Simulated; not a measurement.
# AlAs: a phonon dispersion with imaginary modes

AlAs in the cubic space group Pm3̄m; a = 3.289 Å. Frequencies computed with PBE by linear response on a 4 × 4 × 4 mesh of wavevectors (a plane-wave cutoff of 420 eV and 12 × 12 × 12 k-points), at the computed lattice constants.

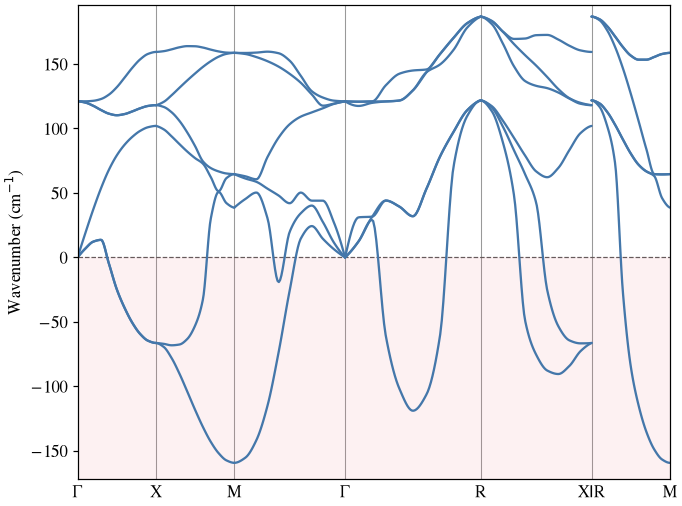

What lies below zero in the plot are imaginary frequencies. Two branches dip below zero; the softest mode has 159i cm⁻¹, at M. A static lattice of this kind isn't a minimum of the energy with PBE: displacing the atoms along the softest mode lowers it. In it As has 100 % of the kinetic energy. Interpolated over the whole Brillouin zone, roughly 21 % of the modes are imaginary. Vibrations at finite temperature, which this calculation leaves out, can still hold such a structure together.

This is a hypothetical crystal: its structure was drawn up for calculations, not measured.

The run (DFPT phonons, PBE, AlAs, 2 atoms, k-mesh 12×12×12, cutoff 420 eV, q-mesh 4×4×4) took 2 min on 4 threads of Intel Xeon Platinum 8488C (Sapphire Rapids), shared host.
